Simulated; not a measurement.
**What do other settings change for generalised stacking fault on (111) (shuffle set) of a GaAs-GaSb solid solution (48 atoms)?**

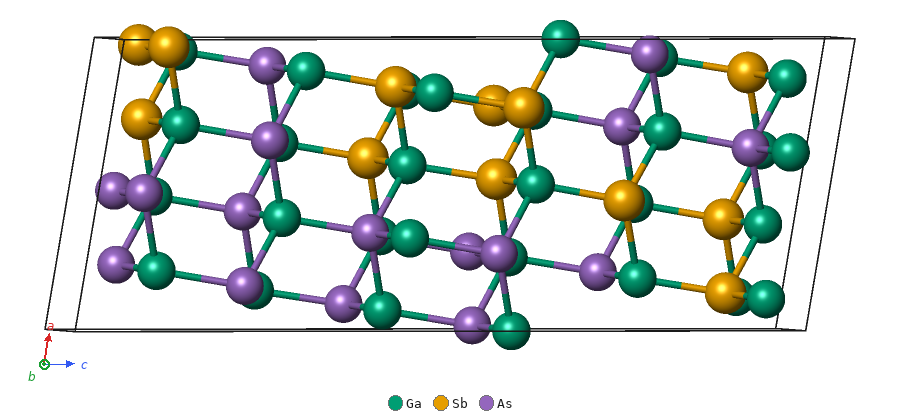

The cell (gallium teal, antimony orange, arsenic purple). Some periodic images of atoms are drawn too.

The cell holds 48 atoms: 24 Ga, 10 Sb and 14 As. Cell: a = 8.267 Å, b = 7.159 Å, c = 20.540 Å, α = 90.0°, β = 80.3°, γ = 90.0°. It derives from GaAs and GaSb. Zinc-blende GaAs lattice (a = 5.8453 Å, the value set for the mixture), cell with z along [111], 2 x 1 x 2 periods; the third cell vector is tilted by 0.833 of 1/2[1-10] and lengthened by 0 Å, so the cell holds one fault (shuffle set); displaced by a Gaussian of 0.01 Å; 10 of 24 As sites given to Sb at random (lattice constant by Vegard's rule between GaAs and GaSb).

Geometry: as built.

Reference run: Kohn-Sham DFT, PBE, PAW (set soft_2), plane waves, cutoff 420 eV, k-mesh 2×2×1, fermi-dirac smearing of 0.05 eV.

| Quantity | Value |
| --- | --- |
| r.m.s. force component | 0.5162 eV/Å |
| pressure | 3.55 GPa |
| spacing of highest filled and lowest empty level | 0.0763 eV |
| SCF cycles | 8 |
| time | 39 s on 8 threads of Arm Neoverse V2, shared host |

Variants, in no order:
A. functional RPBE
B. cutoff 300 eV
C. cutoff 350 eV
D. norm-conserving potentials (1143 eV)
E. support functions high

Q: Order the variants from the smallest to the largest r.m.s. change of the forces.

E, C, D, B, A.

```
                                variant  Δ force, r.m.s. (meV/Å)  share of r.m.s. force (%)
              E. support functions high                    0.093                      0.018
                       C. cutoff 350 eV                    0.775                      0.150
D. norm-conserving potentials (1143 eV)                     2.04                      0.394
                       B. cutoff 300 eV                     3.83                      0.741
                     A. functional RPBE                     11.2                       2.17
```

[Logs are printed without paths, hosts, clocks, repeated set-up lines and the standing remarks that a program may print on its own settings, such as how far it seeks lower states.]

[Hosts, paths, dates, database ids (printed as entryN), source tags and the programs' standing remarks are cut or masked in the printed files.]
